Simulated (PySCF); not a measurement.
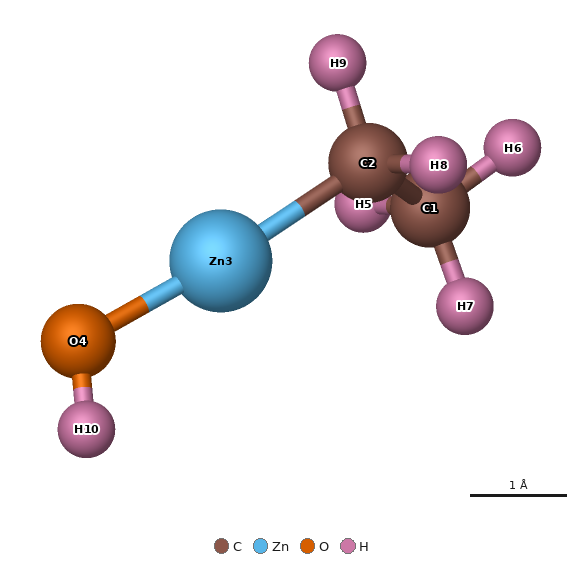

*The structure (ball-and-stick view, seen at a tilt; atoms are numbered from 1 in the order of the input). Sticks mark near contacts.*

Bond lengths as drawn: C–C 1.53 Å, C–H 1.09 to 1.10 Å, C–Zn 1.93 Å, H–O 0.96 Å and O–Zn 1.78 Å.

## Property calculation of C2H6OZn

C2H6OZn, computed with HF/def2-TZVP, RHF (PySCF 2.14.0).

The geometry comes from this level: PBE0-D4/def2-TZVP.

Input file (calc.py)
```python
import numpy
from pyscf import gto, scf, lo

system = gto.Mole()
system.atom = 'input.xyz'
system.verbose = 3
system.basis = 'def2-tzvp'
system.max_memory = 1860
system.build()

hf = system.RHF()
hf.conv_tol = 1e-06
hf.kernel()

etot = hf.e_tot
print('E = %.10f Eh' % etot)
hf.analyze()
quad = hf.quad_moment()
occ = hf.mo_coeff[:, hf.mo_occ > 0]
iaos = lo.vec_lowdin(lo.iao.iao(system, occ), hf.get_ovlp())
c = iaos.T @ hf.get_ovlp() @ occ
pop_iao, q_iao = scf.hf.mulliken_pop(lo.iao.reference_mol(system), (c * hf.mo_occ[hf.mo_occ > 0]) @ c.T, numpy.eye(c.shape[0]), verbose=0)
print('IAO charges', numpy.round(q_iao, 4))
```

File input.xyz
```
10

C     -0.702800     1.086900     0.737200
C     -0.240600    -0.368300     0.708300
Zn     0.632000    -0.926700    -0.924300
O      1.337700    -1.517900    -2.449600
H     -1.418800     1.305200    -0.059100
H     -1.192500     1.332300     1.685500
H      0.130700     1.783800     0.617800
H      0.449900    -0.564100     1.534900
H     -1.091100    -1.040000     0.865400
H      2.178600    -1.142600    -2.713300
```

Run on 1 thread of Arm Neoverse V1, 24 GiB of memory available, shared host.

Launched with:
```bash
OMP_NUM_THREADS=1 python calc.py
```

What the program printed
```
converged SCF energy = -1931.95704848807
E = -1931.9570484881 Eh
**** MO energy ****
MO #1   energy= -353.313833993206  occ= 2
MO #2   energy= -44.3758794312861  occ= 2
MO #3   energy= -38.9414463183596  occ= 2
MO #4   energy= -38.9412158153347  occ= 2
MO #5   energy= -38.9360319622191  occ= 2
MO #6   energy= -20.5020229996843  occ= 2
MO #7   energy= -11.2154090007459  occ= 2
MO #8   energy= -11.2036335387315  occ= 2
MO #9   energy= -5.65334867794336  occ= 2
MO #10  energy= -3.85908045503667  occ= 2
MO #11  energy= -3.85855961718402  occ= 2
MO #12  energy= -3.85504897337585  occ= 2
MO #13  energy= -1.25533764933623  occ= 2
MO #14  energy= -1.00784468906881  occ= 2
MO #15  energy= -0.837824035049997 occ= 2
MO #16  energy= -0.80579575782272  occ= 2
MO #17  energy= -0.804227248149036 occ= 2
MO #18  energy= -0.804065303947858 occ= 2
MO #19  energy= -0.803007853089841 occ= 2
MO #20  energy= -0.779487961381216 occ= 2
MO #21  energy= -0.599023669597467 occ= 2
MO #22  energy= -0.59146552313746  occ= 2
MO #23  energy= -0.568850812363169 occ= 2
MO #24  energy= -0.506672325528661 occ= 2
MO #25  energy= -0.484459924692321 occ= 2
MO #26  energy= -0.46811348376641  occ= 2
MO #27  energy= -0.445903702347233 occ= 2
MO #28  energy= -0.377499322599576 occ= 2
MO #29  energy= 0.073556455332629  occ= 0
MO #30  energy= 0.088251851040706  occ= 0
MO #31  energy= 0.0905730702679357 occ= 0
MO #32  energy= 0.137323481369194  occ= 0
MO #33  energy= 0.190364167542171  occ= 0
MO #34  energy= 0.204987835699296  occ= 0
MO #35  energy= 0.209369212393969  occ= 0
MO #36  energy= 0.227014078398456  occ= 0
MO #37  energy= 0.240719466101926  occ= 0
MO #38  energy= 0.266382292228736  occ= 0
MO #39  energy= 0.286761763870504  occ= 0
MO #40  energy= 0.295757461125996  occ= 0
MO #41  energy= 0.320343456144529  occ= 0
MO #42  energy= 0.325326616003038  occ= 0
MO #43  energy= 0.344866520837664  occ= 0
MO #44  energy= 0.349165275166694  occ= 0
MO #45  energy= 0.383627196167049  occ= 0
MO #46  energy= 0.395706177279382  occ= 0
MO #47  energy= 0.434445354714779  occ= 0
MO #48  energy= 0.445651935160425  occ= 0
MO #49  energy= 0.457513607507854  occ= 0
MO #50  energy= 0.536487039465448  occ= 0
MO #51  energy= 0.551898731660992  occ= 0
MO #52  energy= 0.559968300008486  occ= 0
MO #53  energy= 0.57468534985471   occ= 0
MO #54  energy= 0.617565276437746  occ= 0
MO #55  energy= 0.633025524680112  occ= 0
MO #56  energy= 0.639502225950365  occ= 0
MO #57  energy= 0.656617761451703  occ= 0
MO #58  energy= 0.686429322491135  occ= 0
MO #59  energy= 0.703253918810719  occ= 0
MO #60  energy= 0.727567171724336  occ= 0
MO #61  energy= 0.740616771159112  occ= 0
MO #62  energy= 0.776195928624929  occ= 0
MO #63  energy= 0.807488814937184  occ= 0
MO #64  energy= 0.855246853270227  occ= 0
MO #65  energy= 0.871074787904918  occ= 0
MO #66  energy= 0.952731867490728  occ= 0
MO #67  energy= 0.985783785376075  occ= 0
MO #68  energy= 0.994514497462312  occ= 0
MO #69  energy= 1.0618141222125    occ= 0
MO #70  energy= 1.06856405450169   occ= 0
MO #71  energy= 1.14272015471864   occ= 0
MO #72  energy= 1.23772836855861   occ= 0
MO #73  energy= 1.25767207307249   occ= 0
MO #74  energy= 1.26955222254469   occ= 0
MO #75  energy= 1.30757777739115   occ= 0
MO #76  energy= 1.35077230115182   occ= 0
MO #77  energy= 1.44241839006802   occ= 0
MO #78  energy= 1.46997363108923   occ= 0
MO #79  energy= 1.48751351151579   occ= 0
MO #80  energy= 1.54035527186923   occ= 0
MO #81  energy= 1.59334925110876   occ= 0
MO #82  energy= 1.71452569630833   occ= 0
MO #83  energy= 1.75735242022422   occ= 0
MO #84  energy= 1.77483235254055   occ= 0
MO #85  energy= 1.8094192772814    occ= 0
MO #86  energy= 1.82275899538139   occ= 0
MO #87  energy= 1.83004387631215   occ= 0
MO #88  energy= 1.84303758165005   occ= 0
MO #89  energy= 1.87562285781799   occ= 0
MO #90  energy= 1.94266008593391   occ= 0
MO #91  energy= 2.00436340868306   occ= 0
MO #92  energy= 2.02578309897333   occ= 0
MO #93  energy= 2.06828999862512   occ= 0
MO #94  energy= 2.07492828053735   occ= 0
MO #95  energy= 2.11422157555698   occ= 0
MO #96  energy= 2.18387447024113   occ= 0
MO #97  energy= 2.194744441578     occ= 0
MO #98  energy= 2.26329420981106   occ= 0
MO #99  energy= 2.31813669256127   occ= 0
MO #100 energy= 2.35687275120171   occ= 0
MO #101 energy= 2.41092933522302   occ= 0
MO #102 energy= 2.47632142509515   occ= 0
MO #103 energy= 2.52100636968263   occ= 0
MO #104 energy= 2.62512124790123   occ= 0
MO #105 energy= 2.63675984415574   occ= 0
MO #106 energy= 2.64577600259216   occ= 0
MO #107 energy= 2.69057479475198   occ= 0
MO #108 energy= 2.70043932223846   occ= 0
MO #109 energy= 2.70913955573289   occ= 0
MO #110 energy= 2.75736068083703   occ= 0
MO #111 energy= 2.81254188828567   occ= 0
MO #112 energy= 2.82198578543121   occ= 0
MO #113 energy= 2.8355241774193    occ= 0
MO #114 energy= 2.87759134468212   occ= 0
MO #115 energy= 2.88407483296318   occ= 0
MO #116 energy= 2.93699226899468   occ= 0
MO #117 energy= 2.94340689011754   occ= 0
MO #118 energy= 3.01553077798649   occ= 0
MO #119 energy= 3.08274569627032   occ= 0
MO #120 energy= 3.10380674852189   occ= 0
MO #121 energy= 3.12159598597689   occ= 0
MO #122 energy= 3.2357656157023    occ= 0
MO #123 energy= 3.26005371668345   occ= 0
MO #124 energy= 3.31419941069318   occ= 0
MO #125 energy= 3.38412134037358   occ= 0
MO #126 energy= 3.40785372802215   occ= 0
MO #127 energy= 3.43578980109177   occ= 0
MO #128 energy= 3.53278302077574   occ= 0
MO #129 energy= 3.55105671981943   occ= 0
MO #130 energy= 3.58283776731548   occ= 0
MO #131 energy= 3.61113287225807   occ= 0
MO #132 energy= 3.64407265456441   occ= 0
MO #133 energy= 3.68871703512016   occ= 0
MO #134 energy= 3.77132458268786   occ= 0
MO #135 energy= 3.80562705997276   occ= 0
MO #136 energy= 3.85772138491331   occ= 0
MO #137 energy= 3.95163491202678   occ= 0
MO #138 energy= 4.0962662970102    occ= 0
MO #139 energy= 4.1961204316218    occ= 0
MO #140 energy= 4.21221068610234   occ= 0
MO #141 energy= 4.25250076818782   occ= 0
MO #142 energy= 4.25445884953155   occ= 0
MO #143 energy= 4.34310138516118   occ= 0
MO #144 energy= 4.58470971460707   occ= 0
MO #145 energy= 4.68959271387232   occ= 0
MO #146 energy= 4.7565962895183    occ= 0
MO #147 energy= 4.77949825459383   occ= 0
MO #148 energy= 4.81518176185068   occ= 0
MO #149 energy= 4.9508501434552    occ= 0
MO #150 energy= 5.14056622740544   occ= 0
MO #151 energy= 5.38388481964431   occ= 0
MO #152 energy= 5.39339465945984   occ= 0
MO #153 energy= 5.45670616991895   occ= 0
MO #154 energy= 5.51851383411287   occ= 0
MO #155 energy= 5.62714147471276   occ= 0
MO #156 energy= 5.67249795319717   occ= 0
MO #157 energy= 5.75645924688572   occ= 0
MO #158 energy= 5.81664854852789   occ= 0
MO #159 energy= 5.9061346484179    occ= 0
MO #160 energy= 5.96351278377499   occ= 0
MO #161 energy= 6.13615399271958   occ= 0
MO #162 energy= 6.73864217351702   occ= 0
MO #163 energy= 6.87545582404172   occ= 0
MO #164 energy= 6.94119260507312   occ= 0
MO #165 energy= 6.94942396345315   occ= 0
MO #166 energy= 7.04038861254289   occ= 0
MO #167 energy= 7.0566867841356    occ= 0
MO #168 energy= 7.05677172771416   occ= 0
MO #169 energy= 7.06988943452821   occ= 0
MO #170 energy= 7.0733051712995    occ= 0
MO #171 energy= 7.13549376980367   occ= 0
MO #172 energy= 7.14578170588752   occ= 0
MO #173 energy= 7.4960933465782    occ= 0
MO #174 energy= 7.55155692618546   occ= 0
MO #175 energy= 23.3696677812233   occ= 0
MO #176 energy= 23.4264723890009   occ= 0
MO #177 energy= 44.9325286250381   occ= 0
 ** Mulliken atomic charges  **
charge of    0C =     -0.26342
charge of    1C =     -0.65891
charge of    2Zn =      1.27245
charge of    3O =     -1.09444
charge of    4H =      0.08423
charge of    5H =      0.08464
charge of    6H =      0.08235
charge of    7H =      0.08362
charge of    8H =      0.08486
charge of    9H =      0.32462
Dipole moment(X, Y, Z, Debye):  0.55317,  1.25062,  1.45981
Traceless quadrupole moment (Debye*A):

IAO charges [-0.3492 -0.779   1.3765 -1.1496  0.1125  0.1117  0.1104  0.111   0.1123
  0.3433]
```

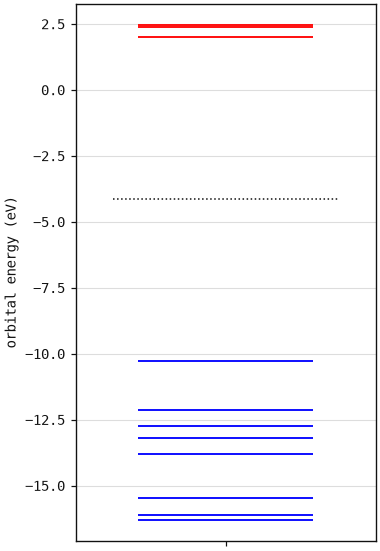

*Orbital energies near the frontier; the dotted line parts filled from empty levels, and levels within 0.02 eV of each other stand side by side.*

Highest filled −10.27 eV, lowest empty 2.00 eV, 12.27 eV apart.

Results in brief

| quantity | value |
| --- | --- |
| outcome | converged |
| total energy | −1931.957048 hartree |
| basis functions | 177 |
| HOMO | −10.27 eV |
| LUMO | 2.00 eV |
| dipole moment | 2.00 D |
| wall time | 12 s |
| peak memory | 1.1 GiB |
